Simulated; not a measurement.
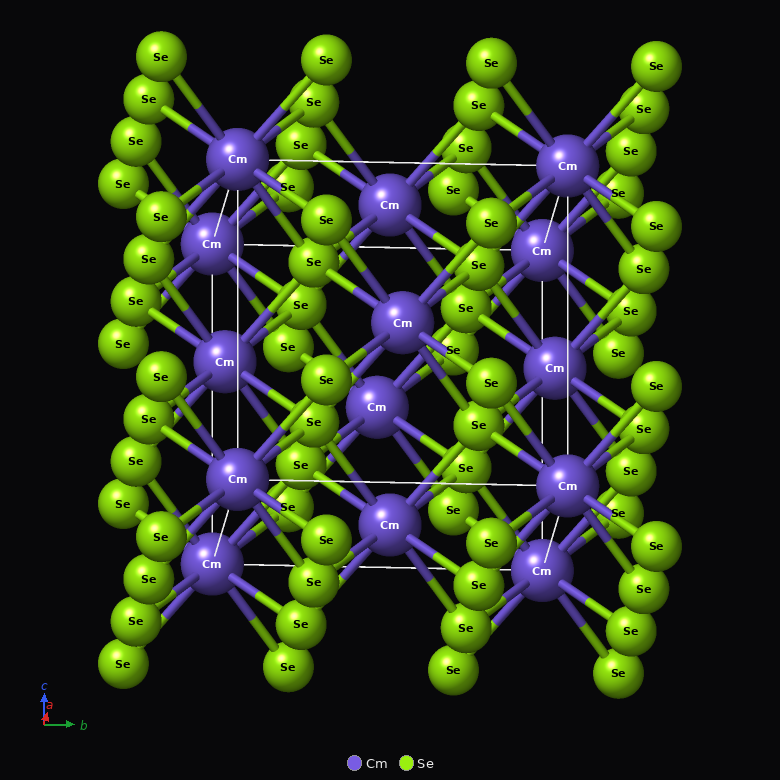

System CmSe₂ (space group Fm-3m, No. 225); source of the atomic positions: coordinates from a relaxation with the program, DFT PBE, scalar-relativistic, plane waves, PAW; the starting structure was generated, so it need not be a known form of this composition.

Bonds are taken as Cm–Se below 3.4 Å. Atoms with one bond or none are removed and atoms with two bonds are replaced by edges, until no such atom is left.

> What kind of net remains, and which atoms are its nodes?

A binodal (4,8)-connected, three-periodic net: Se is a 4-connected node; Cm is an 8-connected node, in the ratio 2:1.

> Which named net is it?

It is the flu net, known from fluorite.

> Is the net interpenetrated?

It is a single net, without interpenetration.

> Give the first five terms of the coordination sequence (nodes one, two, three … edges away).

Se: 4, 22, 24, 82, 64; Cm: 8, 12, 48, 42, 128.

The simplified net, drawn on the atoms' positions. Nodes are coloured by element. Short stubs are edges that leave the cut-out.

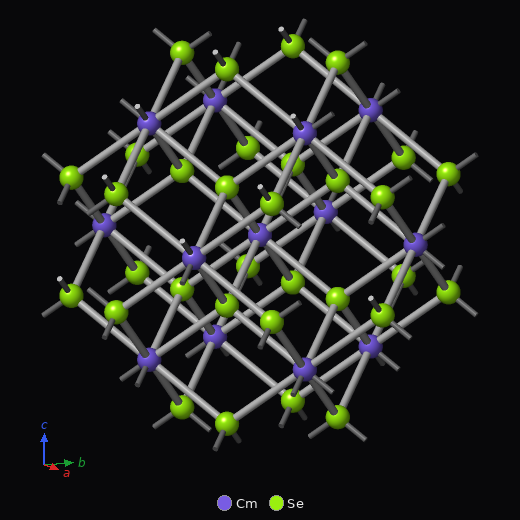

The PBE elastic-constant run behind this (3 atoms in its input) took 2.8 min of wall time on 2 threads (processor not recorded). The program was a development build.
